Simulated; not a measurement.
# BHOF$_{2}$: frequency calculation

System: BHOF$_{2}$, SMILES OB(F)F.
Method: PBE/def2-SVP, RKS.

The geometry was optimised with PBE/def2-SVP. Figures and captions count atoms from 1; the log counts them from 0 in places.

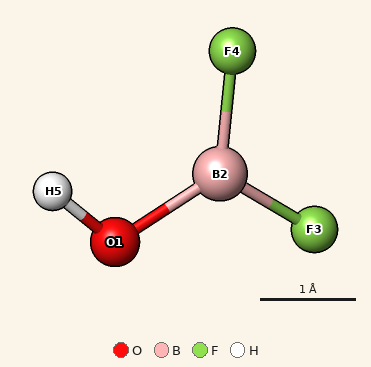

Fig. 1: The structure as given in the input (ball-and-stick view, seen at a tilt; atoms are numbered from 1 in the order of the input).

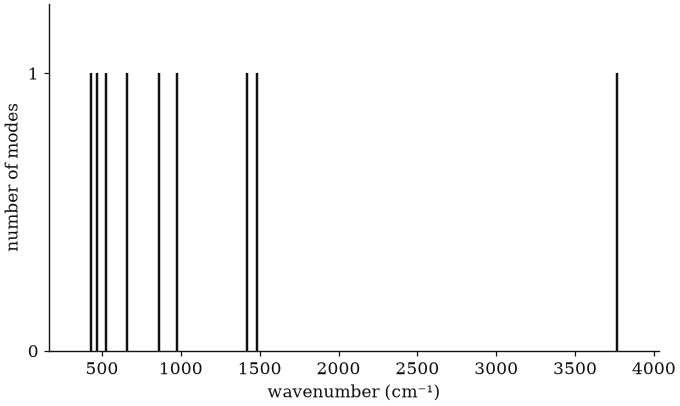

Fig. 2: Harmonic vibrational wavenumbers from the force constants; neighbouring modes closer than 15 cm⁻¹ are counted in one stick. 9 modes from 433 to 3763 cm⁻¹, none imaginary.

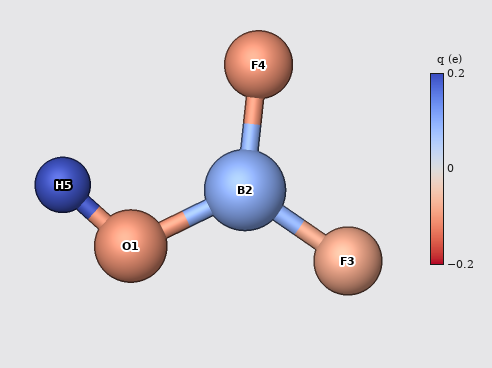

Fig. 3: Mulliken charges, as the colour of each atom (ball-and-stick view, seen on its broad side; atoms are numbered from 1 in the order of the input). By element: O −0.10, B +0.10, F −0.10 to −0.08 and H +0.19 e.

The input and output of the run follow.

## Input file
```yaml
crystal:
  periodic: [false, false, false]
  atoms:
    - {symbol: O, position_ang: [0.042571, 1.011532, 0.182043]}
    - {symbol: B, position_ang: [0.107012, -0.341459, 0.139384]}
    - {symbol: F, position_ang: [0.737399, -0.995769, 1.110253]}
    - {symbol: F, position_ang: [-0.445280, -1.052582, -0.852911]}
    - {symbol: H, position_ang: [-0.441703, 1.378278, -0.578759]}
basis:
  gaussian: {orbitals: def2-SVP}
hamiltonian: {xc: pbe}
phonons: {temperatures: {t_min: 298.15, t_max: 298.15, t_step: 1}}
```

Launched with:
```bash
dft run molecule.yaml --threads 1 --pin off --max-ram 3480MiB --events-out events.jsonl --progress --plain --runs-dir runs
```

## The program's output
```
Functional definition: PBE
  name "PBE"
  parameter kappa = 0.804
  parameter beta = 0.06672455060314922
  exchange = pbe_x(kappa = kappa, mu = beta*pi^2/3)
  correlation = pbe_c(beta = beta)
651 factors; their error is unknown
mean field evaluation 1: about -8158.2185 eV, gradient 5.8e1 eV
mean field evaluation 2: about -8144.0849 eV, gradient 1.0e2 eV
mean field evaluation 4: about -8163.4437 eV, gradient 5.1e0 eV
mean field evaluation 8: about -8163.4849 eV, gradient 1.2e-1 eV
mean field -8163.45633322 eV, -300.0014868564 hartree, gradient 7.5e-5 eV, S^2 0.000000; 0 other end points of the search recorded, 0 dependent functions left out
the calculation of the forces begins
reference -8163.45635841 eV, -300.0014877822 hartree; 16, 16 occupied and 45, 45 virtual orbitals, 651 factors
these checks for a lower state are left out or cut short: stability, starts, cluster_reference, orbital_swaps, neighbouring_geometries, increment
651 factors; their error is unknown
mean field evaluation 16: about -8163.4835 eV, gradient 1.4e-1 eV
mean field -8163.45628153 eV, -300.0014849569 hartree, gradient 2.9e-6 eV, S^2 0.000000; 0 other end points of the search recorded, 0 dependent functions left out
[... from here on the field's lines of each further geometry are left out, up to the last ...]
the calculation of the forces begins
reference -8163.45626448 eV, -300.0014843302 hartree; 16, 16 occupied and 45, 45 virtual orbitals, 651 factors
these checks for a lower state are left out or cut short: stability, starts, cluster_reference, orbital_swaps, neighbouring_geometries, increment
651 factors; their error is unknown
mean field -8163.45623976 eV, -300.0014834217 hartree, gradient 1.4e-6 eV, S^2 0.000000; 0 other end points of the search recorded, 0 dependent functions left out
the calculation of the forces begins
reference -8163.45626495 eV, -300.0014843475 hartree; 16, 16 occupied and 45, 45 virtual orbitals, 651 factors
Total energy: -8163.45635841 eV, -300.0014877822 hartree
Atom 0 at     0.042571     1.011532     0.182043 Å, force    -0.000352     0.000522    -0.000516 eV/Å
Atom 1 at     0.107012    -0.341459     0.139384 Å, force     0.000284     0.000119     0.000548 eV/Å
Atom 2 at     0.737399    -0.995769     1.110253 Å, force    -0.000012    -0.000642    -0.000124 eV/Å
Atom 3 at    -0.445280    -1.052582    -0.852911 Å, force     0.000044     0.000027     0.000062 eV/Å
Atom 4 at    -0.441703     1.378278    -0.578759 Å, force     0.000035    -0.000026     0.000030 eV/Å
Dipole moment:    -0.182242     0.273888    -0.271318 e Å
Vibrations: 433.29 468.99 525.38 661.51 861.79 974.72 1422.62 1483.36 3762.79 cm⁻¹, zero-point energy 0.656773 eV
```

## Key numbers

| quantity | value |
| --- | --- |
| outcome | converged |
| total energy | −300.001488 hartree |
| basis functions | 61 |
| largest force | 0.001 eV/Å |
| zero-point energy | 0.024136 hartree |
| dipole moment | 2.05 D |
| wavenumbers, lowest and highest | 433 and 3763 cm⁻¹ |
| hardware | 1 thread of Arm Neoverse V2, 24 GiB of memory available, shared host |
| wall time | 20 s |
| peak memory | 0.087 GiB |
